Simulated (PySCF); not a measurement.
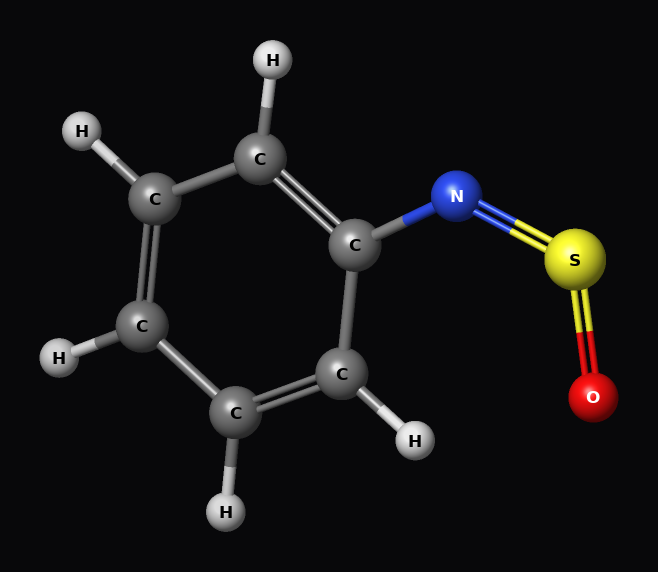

The picture comes from a calculation with PySCF.

Ball-and-stick drawing of a structure.

Description:

Formula C6H5NOS. As SMILES it reads `O=S=Nc1ccccc1`. Independent rings (smallest set): 1 of 6 members, 1 of them aromatic. This geometry has Cs symmetry. All atoms lie on one plane. Coordination: 1 S bent; 1 N bent; 6 C trigonal planar.

Timing: the PBE0-D3(BJ)/def2-SVP geometry optimisation behind this (14 atoms in its input) needed 73 s of wall time on one thread (processor not recorded).
